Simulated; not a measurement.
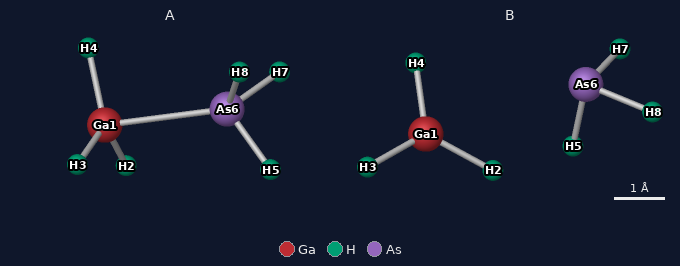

Two geometries of GaAsH6, drawn at one scale. One is the start of a relaxation, the other its converged end. The picture is a ball-and-stick view, seen at a tilt.

The calculation used RKS PBE-D4/def2-SVP. Set-up: no spin polarisation; force threshold 0.03 eV/Å; at most 50 steps.

**Which one is relaxed?**

Structure A is the relaxed one. The run was meant to prepare an end point of a later path (reaction) calculation, from a guessed geometry; whether the relaxed structure still is that end point isn't judged here. The energy falls by 0.627 eV in 19 accepted moves (20 points after the start). The largest force component goes from 0.53 to 0.028 eV/Å. The line search rejected the trial step at point 13 of the run, counted from 0. The forces were under the threshold at step 17 (counted from 0), but the run went on from there. The atom that moves furthest after the best rigid fit is H8 (1.68 Å). By element the largest moves are H 1.68 Å, As 0.86 Å, Ga 0.42 Å. Near-neighbour distances that change, for instance: Ga1–As6 3.710 → 2.641 Å, Ga1–H2 1.545 → 1.586 Å, H5–As6 1.516 → 1.528 Å, As6–H7 1.540 → 1.529 Å. New bonds form, among them: Ga1–As6 (3.71 → 2.64 Å). Bond angles that change, for instance: H5–As6–H7 91.6° → 96.3°, H5–As6–H8 92.9° → 96.3°, H2–Ga1–H3 121.1° → 118.9°.

Run time: the PBE-D4/def2-SVP relaxation behind this (8 atoms in its input) took 28 s of wall time on 2 threads of Intel Xeon Platinum 8259CL (Skylake/Cascade Lake), with a peak memory of 0.16 GiB. Launch command: `dft run input.yaml --threads 2 --pin off --max-ram 3072MiB --backend cpu --events-out ev --progress --plain --runs-dir out`. The host was shared, and the program was a development build.
